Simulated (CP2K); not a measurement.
# Core excitations of fluorobenzene

Aim: the absorption lines of gas-phase fluorobenzene (F K edge), atom by atom, and how they depend on functional, basis and the core-level correction.

Main program and level: CP2K 2026.2; linear-response TDDFT with core-valence separation, all-electron GAPW.

## 1. Set-up

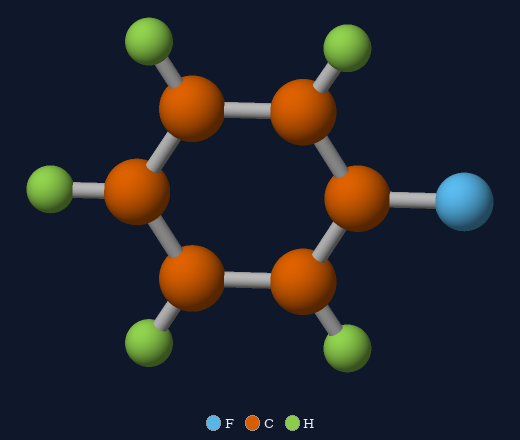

The cell as given, tilted (fluorine blue, carbon orange, hydrogen green).

Bond lengths: F1–C2 1.340 Å, C2–C3 1.391 Å, C3–C4 1.395 Å, C4–C5 1.397 Å, C5–C6 1.397 Å, C2–C7 1.391 Å, C6–C7 1.395 Å, C3–H8 1.085 Å, C4–H9 1.087 Å, C5–H10 1.088 Å, C6–H11 1.087 Å, C7–H12 1.085 Å. Angles: F1–C2–C3 119.5°, F1–C2–C7 119.5°, C3–C2–C7 121.0°, C2–C3–C4 119.5°, C2–C3–H8 119.7°, C4–C3–H8 120.8°, C3–C4–C5 119.9°, C3–C4–H9 120.0°, C5–C4–H9 120.1°, C4–C5–C6 120.2°, C4–C5–H10 119.9°, C6–C5–H10 119.9°, C5–C6–C7 119.9°, C5–C6–H11 120.1°.

## 2. Geometry

The start structure is a rough guess, built from the bonding pattern.

run.inp reads:

```
&GLOBAL
  PROJECT mol
  RUN_TYPE GEO_OPT
  PRINT_LEVEL LOW
  PREFERRED_DIAG_LIBRARY SCALAPACK
&END GLOBAL
&MOTION
  &GEO_OPT
    OPTIMIZER BFGS
    MAX_ITER 60
    MAX_FORCE 6.0E-4
    MAX_DR 6.0E-3
    RMS_DR 3.0E-3
  &END GEO_OPT
&END MOTION
&FORCE_EVAL
  &DFT
    BASIS_SET_FILE_NAME BASIS_MOLOPT_UZH
    POTENTIAL_FILE_NAME POTENTIAL_UZH
    CHARGE 0
    &MGRID
      CUTOFF 320
      REL_CUTOFF 40
    &END MGRID
    &SCF
      EPS_SCF 1.0E-6
      MAX_SCF 60
    &END SCF
    &XC
      &XC_FUNCTIONAL PBE
      &END XC_FUNCTIONAL
    &END XC
  &END DFT
  &SUBSYS
    &CELL
      ABC 12 12 12
      PERIODIC XYZ
    &END CELL
    &TOPOLOGY
      &CENTER_COORDINATES
      &END CENTER_COORDINATES
    &END TOPOLOGY
    &COORD
      F     2.491600    1.034100    0.122300
      C     1.255600    0.521100    0.061600
      C     0.159300    1.376700    0.046500
      C    -1.127600    0.842900   -0.016600
      C    -1.305300   -0.541700   -0.064100
      C    -0.198000   -1.393100   -0.048400
      C     1.088600   -0.858700    0.014700
      H     0.314700    2.449900    0.084000
      H    -1.990800    1.503400   -0.028900
      H    -2.308700   -0.958200   -0.113300
      H    -0.338800   -2.470200   -0.085400
      H     1.959300   -1.506100    0.027600
    &END COORD
    &KIND F
      BASIS_SET TZV2P-MOLOPT-PBE-GTH-q7
      POTENTIAL GTH-PBE-q7
    &END KIND
    &KIND C
      BASIS_SET TZV2P-MOLOPT-PBE-GTH-q4
      POTENTIAL GTH-PBE-q4
    &END KIND
    &KIND H
      BASIS_SET TZV2P-MOLOPT-PBE-GTH-q1
      POTENTIAL GTH-PBE-q1
    &END KIND
  &END SUBSYS
&END FORCE_EVAL
```

On the command line:

```bash
$ OMP_NUM_THREADS=4 cp2k.psmp -i run.inp -o run.out
```

Numbers of over 12 decimals in the logs are rounded to 6 here.

Log:

```text
 [... set-up and first SCF ...]
    15 DIIS/Diag.  0.61E-06    0.8     0.00000037       -61.3328410451 -1.97E-11
  *** SCF run converged in    15 steps ***
  Electronic density on regular grids:        -36.0000001337       -0.0000001337
  Core density on regular grids:               35.9999999976       -0.0000000024
  Total charge density on r-space grids:       -0.0000001361
  Total charge density g-space grids:          -0.0000001361
  Overlap energy of the core charge distribution:               3.14901e-06
[...]
Total charge density on r-space grids:        0.0000015433
  Total charge density g-space grids:           0.0000015433
  Overlap energy of the core charge distribution:               2.93867e-06
  Self energy of the core charge distribution:               -151.375095
  Core Hamiltonian energy:                                     45.525618
  Hartree energy:                                              61.363884
  Exchange-correlation energy:                                -16.848542
  Total energy:                                               -61.334133
 ENERGY| Total FORCE_EVAL ( QS ) energy [hartree]            -61.334133
```

Run time: 7.9 min. Hardware: 4 threads of Arm Neoverse V1, shared host; peak memory 1.1 GiB.

The optimisation converged. Bond lengths (Å): F1–C2 1.370, C2–C3 1.391, C2–C7 1.392, C3–C4 1.399, C4–C5 1.399, C5–C6 1.398, C6–C7 1.399, C–H 1.089.

## 3. F K edge, PBEh(45%), aug-cc-pVDZ

One atom of each bonding pattern is excited: F1 (bonded to C).

run.inp reads:

```
&GLOBAL
  PROJECT mol
  RUN_TYPE ENERGY
  PRINT_LEVEL LOW
  PREFERRED_DIAG_LIBRARY SCALAPACK
&END GLOBAL
&FORCE_EVAL
  &DFT
    BASIS_SET_FILE_NAME EMSL_BASIS_SETS
    POTENTIAL_FILE_NAME POTENTIAL
    AUTO_BASIS RI_XAS MEDIUM
    CHARGE 0
    &MGRID
      CUTOFF 300
      REL_CUTOFF 50
      NGRIDS 5
    &END MGRID
    &QS
      METHOD GAPW
    &END QS
    &POISSON
      PERIODIC NONE
      PSOLVER WAVELET
    &END POISSON
    &SCF
      SCF_GUESS ATOMIC
      EPS_SCF 1.0E-07
      MAX_SCF 60
    &END SCF
    &XC
      &XC_FUNCTIONAL
        &HYB_GGA_XC_PBEH
          _BETA 0.45
        &END HYB_GGA_XC_PBEH
      &END XC_FUNCTIONAL
      &HF
        FRACTION 0.45
        &MEMORY
          MAX_MEMORY 6000
        &END MEMORY
      &END HF
    &END XC
    &XAS_TDP
      &DONOR_STATES
        DEFINE_EXCITED BY_INDEX
        ATOM_LIST 1
        STATE_TYPES 1s
        N_SEARCH 7
        LOCALIZE
      &END DONOR_STATES
      TAMM_DANCOFF T
      N_EXCITED 30
      GRID F 150 200
      &KERNEL
        RI_REGION 3
        &XC_FUNCTIONAL
          &HYB_GGA_XC_PBEH
            _BETA 0.45
          &END HYB_GGA_XC_PBEH
        &END XC_FUNCTIONAL
        &EXACT_EXCHANGE
          FRACTION 0.45
        &END EXACT_EXCHANGE
      &END KERNEL
    &END XAS_TDP
    &LOCALIZE
    &END LOCALIZE
  &END DFT
  &SUBSYS
    &CELL
      ABC 13 13 13
      PERIODIC NONE
    &END CELL
    &TOPOLOGY
      &CENTER_COORDINATES
      &END CENTER_COORDINATES
    &END TOPOLOGY
    &COORD
      F     2.483115    1.092672    0.128910
      C     1.230690    0.540120    0.062790
      C     0.128260    1.388549    0.041027
      C    -1.147284    0.818780   -0.026161
      C    -1.300735   -0.570862   -0.070467
      C    -0.173130   -1.397625   -0.043783
      C     1.111074   -0.846086    0.023581
      H     0.275863    2.466584    0.078314
      H    -2.023766    1.466307   -0.041438
      H    -2.297058   -1.007716   -0.125412
      H    -0.290104   -2.480899   -0.073963
      H     2.003075   -1.469823    0.046604
    &END COORD
    &KIND F
      BASIS_SET aug-cc-pVDZ
      POTENTIAL ALL
    &END KIND
    &KIND C
      BASIS_SET aug-cc-pVDZ
      POTENTIAL ALL
    &END KIND
    &KIND H
      BASIS_SET aug-cc-pVDZ
      POTENTIAL ALL
    &END KIND
  &END SUBSYS
&END FORCE_EVAL
```

Log:

```text
[banner, memory and clock lines left out]
 [... set-up lines ...]
 [... banner ...]
 TOTAL NUMBERS AND MAXIMUM NUMBERS
  Total number of            - Atomic kinds:                                   3
                             - Atoms:                                         12
                             - Shell sets:                                    81
                             - Shells:                                        88
                             - Primitive Cartesian functions:                154
                             - Cartesian basis functions:                    220
                             - Spherical basis functions:                    206
  Maximum angular momentum of the orbital basis functions:                     2
 SCF PARAMETERS         Density guess:                                    ATOMIC
                        max_scf:                                              60
                        max_scf_history:                                       0
                        max_diis:                                              4
                        eps_scf:                                        1.00E-07
                        eps_scf_history:                                0.00E+00
                        eps_diis:                                       1.00E-01
                        eps_eigval:                                     1.00E-05
                        level_shift [a.u.]:                             0.000000
                        Mixing method:                           DIRECT_P_MIXING
                        No outer SCF
 Extrapolation method: initial_guess
 Number of electrons:                                                         50
 Number of occupied orbitals:                                                 25
 Number of molecular orbitals:                                                25
 Number of orbital functions:                                                206
 Number of independent orbital functions:                                    206
 SCF WAVEFUNCTION OPTIMIZATION
  Step     Update method      Time    Convergence         Total energy    Change
     1 P_Mix/Diag. 0.40E+00   11.6     3.35332584      -333.2227968122 -3.33E+02
     2 P_Mix/Diag. 0.40E+00    2.3     1.94362950      -332.1611107284  1.06E+00
     3 P_Mix/Diag. 0.40E+00    2.3     1.14551931      -331.6754736146  4.86E-01
     4 P_Mix/Diag. 0.40E+00    2.3     0.68970444      -331.4417645881  2.34E-01
     5 P_Mix/Diag. 0.40E+00    2.3     0.43228548      -331.3229633566  1.19E-01
     6 P_Mix/Diag. 0.40E+00    2.3     0.28561213      -331.2596253075  6.33E-02
     7 P_Mix/Diag. 0.40E+00    2.3     0.18799248      -331.2245745933  3.51E-02
     8 P_Mix/Diag. 0.40E+00    2.3     0.12326501      -331.2046459387  1.99E-02
     9 P_Mix/Diag. 0.40E+00    2.2     0.08054309      -331.1931020976  1.15E-02
    10 DIIS/Diag.  0.85E-03    2.3     0.05971166      -331.1863318384  6.77E-03
    11 DIIS/Diag.  0.35E-04    2.3     0.00012210      -331.1764179493  9.91E-03
    12 DIIS/Diag.  0.17E-04    2.3     0.00013378      -331.1764179551 -5.80E-09
    13 DIIS/Diag.  0.12E-04    2.2     0.00003752      -331.1764179560 -8.50E-10
    14 DIIS/Diag.  0.12E-05    2.2     0.00000497      -331.1764179562 -2.32E-10
    15 DIIS/Diag.  0.59E-06    2.3     0.00000390      -331.1764179562 -7.73E-12
    16 DIIS/Diag.  0.52E-06    2.3     0.00000082      -331.1764179562 -1.36E-12
    17 DIIS/Diag.  0.13E-06    2.3     0.00000034      -331.1764179562  1.14E-13
    18 DIIS/Diag.  0.29E-07    2.3     0.00000007      -331.1764179562  1.71E-13
  *** SCF run converged in    18 steps ***
  Electronic density on regular grids:        -35.7449492533       14.2550507467
  Core density on regular grids:               50.0000000000       -0.0000000000
  Hard and soft densities (Lebedev):         -258.3208582096     -244.0658081454
  Total Rho_soft + Rho1_hard - Rho1_soft      -49.9999993175
  Total charge density (r-space):               0.0000006825
  Total Rho_soft + Rho0_soft (g-space):         0.0000005295
  Overlap energy of the core charge distribution:               1.17322e-05
  Self energy of the core charge distribution:               -286.292239
  Core Hamiltonian energy:                                    -46.486576
  Hartree energy:                                              94.159501
  Exchange-correlation energy:                                 -9.536351
  Hartree-Fock Exchange energy:                               -19.304238
  GAPW| Exc from hard and soft atomic rho1:                   -15.658755
  GAPW| local Eh = 1 center integrals:                        -48.057771
  Total energy:                                              -331.176418
  !===========================================================================!
  !                              XAS TDP                                      !
  !    Starting TDDFPT driven X-rays absorption spectroscopy calculations     !
  !===========================================================================!
  # Create and initialize the XAS_TDP environment
 LOCALIZE| The spread relative to a set of orbitals is computed
 LOCALIZE| Orbitals to be localized: Those with index between          1 and        7
 LOCALIZE| Spread defined by the Berry phase operator
 LOCALIZE| Optimal unitary transformation generated by Jacobi algorithm
  XAS_TDP| Reference calculation: Restricted Closed-Shell Kohn-Sham
  XAS_TDP| Tamm-Dancoff Approximation (TDA): On
  XAS_TDP| Transition Dipole Representation: VELOCITY
  XAS_TDP| EPS_PGF_XAS: 1.0E-05 (= EPS_PGF_ORB)
  XAS_TDP| EPS_FILTER: 1.0E-10
  XAS_TDP| Radial Grid(s) Info: Kind,  na,  nr
                                   F, 150, 200
  XAS_TDP| RI Region's Radius:  3.00 Ang
  XAS_TDP| XC Kernel Functional(s) used for the kernel:
 [... set-up lines ...]
  XAS_TDP| Exact Exchange Kernel: Yes
  EXACT_EXCHANGE| Scale: 0.450
  EXACT_EXCHANGE| Potential : Coulomb
  EXACT_EXCHANGE| EPS_SCREENING: 1.0E-08
  XAS_TDP| Overlap matrix occupation:  1.00
  # Localizing core orbitals for better identification
    Spread Functional     sum_in -w_i ln(|z_in|^2)    sum_in w_i(1-|z_in|^2)
                          sum_in w_i(1-|z_in|^2)/n
    Initial Spread (Berry) :                 3.8495088061        3.7467611985
                                             0.5352515998
    Localization by iterative Jacobi rotation
    Localization  for spin   1 converged in      3 iterations
    Spread Functional     sum_in -w_i ln(|z_in|^2)    sum_in w_i(1-|z_in|^2)
                          sum_in w_i(1-|z_in|^2)/n
    Total Spread (Berry) :                   0.6324255471        0.6317730925
                                             0.0902532989
  # Diagonalize localized MOs wrt the KS matrix in the subspace of each excited
    atom for better donor state identification.
  # Assign the relevant subset of the    7  lowest energy MOs to excited atoms
                    Associated    Associated        Distance to   MO spread (Ang^2)
  Spin  MO index    atom index     atom kind    MO center (Ang)   -w_i ln(|z_ij|^2)
     1         1             1             F          7.357E-05           1.171E-02
  # Integrating the xc kernel on the atomic grids ...
      Excited atom, natoms in RI_REGION:
                 1                    6
  # Computing the RI 3-center Coulomb integrals ...
  # Computing the RI 3-center Exchange integrals for batch    1(/   1) of 1 atoms of kind: F
  # Start of calculations for donor state of type 1s for atom   1 of kind F
    The following localized MO(s) have been associated with the donor state(s)
    based on the overlap with the components of a minimal STO basis:
                                             Spin   MO index     overlap(sum)
                                                1          1          0.99742
    The next best overlap for spin 1 is 0.00000 for MO with index    1
    Mulliken population analysis retricted to the associated MO(s) yields:
                                                  Spin  MO index     charge
                                                     1         1      0.998
    Calculations done:
    First singlet XAS excitation energy (eV):                683.393191
  !===========================================================================!
  !     End of TDDFPT driven X-rays absorption spectroscopy calculations      !
  !===========================================================================!
 ENERGY| Total FORCE_EVAL ( QS ) energy [hartree]           -331.176418
```

Run time: 56 s. Hardware: 4 threads; peak memory 2.3 GiB; 2.7 min of CPU time.

206 basis functions. The leading line of an atom is its first one with 35 % of the strongest within 2.5 eV of its lowest line over the strength cut. The first lines with a strength over 0.0015, states within 0.01 eV together:

```csv
atom,energy (eV),states,"strength, one atom"
F1 (bonded to C),683.39,1,0.0071
,683.59,1,0.0296
,684.62,1,0.0040
,685.52,1,0.0034
,686.12,1,0.0029
,686.22,1,0.0021
,686.96,1,0.0019
```

On this uncorrected scale the thresholds (GW2X ionisation energy less its shift, from the run below) lie at F1 686.1 eV; lines above them are discretised continuum.

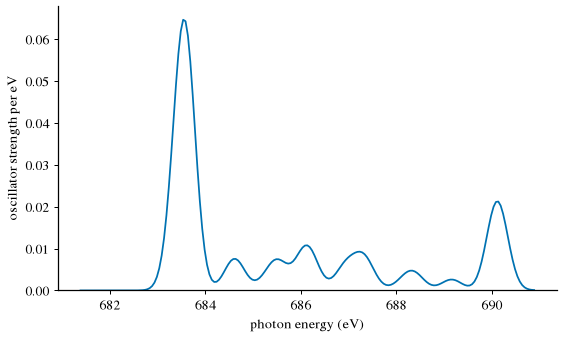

The F K spectrum of all atoms, Gaussian full width 0.5 eV.

## 4. GW2X correction, F K edge

Changed: GW2X switched on. The orbitals of the earlier run with this functional and basis are copied in, so most of the SCF is skipped.

run.inp, as its differences from that of step 3:

```diff
@@ -25,3 +25,3 @@
     &SCF
-      SCF_GUESS ATOMIC
+      SCF_GUESS RESTART
       EPS_SCF 1.0E-07
@@ -64,2 +64,4 @@
       &END KERNEL
+      &GW2X
+      &END GW2X
     &END XAS_TDP
```

Log:

```text
 [... SCF ...]
 Total energy:                                              -331.176418
 [...]
  # Start of calculations for donor state of type 1s for atom   1 of kind F
    The following localized MO(s) have been associated with the donor state(s)
    based on the overlap with the components of a minimal STO basis:
                                             Spin   MO index     overlap(sum)
                                                1          1          0.99742
    The next best overlap for spin 1 is 0.00000 for MO with index    1
    Mulliken population analysis retricted to the associated MO(s) yields:
                                                  Spin  MO index     charge
                                                     1         1      0.998
    - GW2X correction for donor MO with spin  1 and MO index    1:
                             iteration                convergence (eV)
                                     1                       19.052214
                                     2                        4.906546
                                     3                        0.111734
                                     4                        0.000048
      Final GW2X shift for this donor MO (eV):   6.218776
    Calculations done:
    First singlet XAS excitation energy (eV):                689.611967
    Ionization potentials for XPS (GW2X):                    692.310330
  !===========================================================================!
  !     End of TDDFPT driven X-rays absorption spectroscopy calculations      !
  !===========================================================================!
 ENERGY| Total FORCE_EVAL ( QS ) energy [hartree]           -329.575380
```

Elapsed: 18 s, on 4 threads; peak memory 2.4 GiB; 55 s of CPU time.

The closing ENERGY line (-329.575 Ha) differs from the SCF total energy (-331.176 Ha); it is printed after the GW2X step and isn't used here.

Against PBEh(45%) in aug-cc-pVDZ, the leading line moves by +6.22 eV, to 689.81 eV.

```csv
atom,GW2X shift (eV),core ionisation energy (eV),leading line (eV),term value (eV)
F1,6.22,692.31,689.81,2.50
```

(Part 1 of 2 ends here.)

[Banner, clock and machine lines of the logs are left out without a mark of their own.]

[Logs are printed without paths, hosts, clocks, repeated set-up lines and the standing remarks that a program may print on its own settings, such as how far it seeks lower states.]

[Hosts, paths, dates, database ids (printed as entryN), source tags and the programs' standing remarks are cut or masked in the printed files.]
